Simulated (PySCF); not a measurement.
# Run report: C₂H₂Cl, single-point calculation

The run: single-point calculation of C₂H₂Cl, multiplicity 4, SMILES C=[C]Cl. Method and program: M06-L/6-31+G*, UKS, sfX2C, C-PCM solvent acetone (PySCF 2.14.0).

The geometry is that of the parent species in another charge or spin state. The geometry comes from this level: GFN2-xTB.

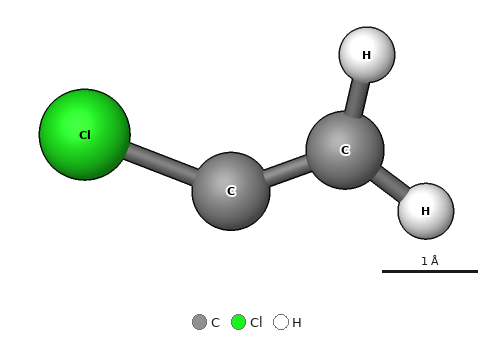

Fig. 1: The structure (ball-and-stick view, seen at a tilt). Bond lengths as drawn: C–C 1.30 Å, C–Cl 1.65 Å and C–H 1.08 to 1.09 Å.

**Input (job.py)**
```python
from pyscf import gto, dft, solvent

molecule = gto.M(
    atom='''
C      1.026688    -0.237501     0.252921
C     -1.413251    -0.500513     0.193791
Cl    -3.846046     1.028238    -1.034965
H      2.051487     1.297486    -0.658588
H      2.181103    -1.587710     1.246841
''',
    basis='6-31+g*',
    spin=3,
    charge=0,
    verbose=3,
    unit='bohr',
    max_memory=1860,
)

myscf = dft.UKS(molecule, xc='m06-l')
myscf = myscf.sfx2c1e()
myscf = myscf.density_fit()
myscf = myscf.PCM()
myscf.with_solvent.method = 'C-PCM'
myscf.with_solvent.eps = 20.493  # acetone
myscf.max_cycle = 100
myscf.kernel()
if not myscf.converged:
    myscf = myscf.newton().run(myscf.mo_coeff, myscf.mo_occ)

e_final = myscf.e_tot
print('E = %.10f Eh' % e_final)
```

Hardware: 1 thread of Arm Neoverse V1, 24 GiB of memory available, shared host.

Run as:
```bash
OMP_NUM_THREADS=1 python job.py
```

**Output**
```
WARN: PCM is an experimental feature. It is still in testing.
Features and APIs may be changed in the future.

WARN: HOMO -0.0605778818331273 >= LUMO -0.298430575976749

WARN: HOMO -0.0188617107890185 >= LUMO -0.142582360483545

WARN: HOMO -0.071082436221221 >= LUMO -0.189164575940601

WARN: HOMO -0.0754035814787253 >= LUMO -0.180633180782686

WARN: HOMO -0.0784783030229228 >= LUMO -0.176449902732936

WARN: HOMO -0.0787613806390426 >= LUMO -0.175399655301323

WARN: HOMO -0.078847731945348 >= LUMO -0.175235352019074

WARN: HOMO -0.0789505529901091 >= LUMO -0.175402235259079

WARN: HOMO -0.078910119054902 >= LUMO -0.175376057480538

WARN: HOMO -0.0789176006059833 >= LUMO -0.175395654733383

WARN: HOMO -0.0789183472712067 >= LUMO -0.175396951909371

WARN: HOMO -0.0789175625033853 >= LUMO -0.175396300780556

converged SCF energy = -538.590244211068  <S^2> = 3.7630669  2S+1 = 4.0065281
E = -538.5902442111 Eh
```

**Results in brief**

```tsv
quantity	value
outcome	converged
total energy	−538.590244 hartree
solvation energy	−0.002246 hartree
basis functions	62
⟨S²⟩	3.763
dipole moment	1.11 D
wall time	19 s
peak memory	0.36 GiB
```
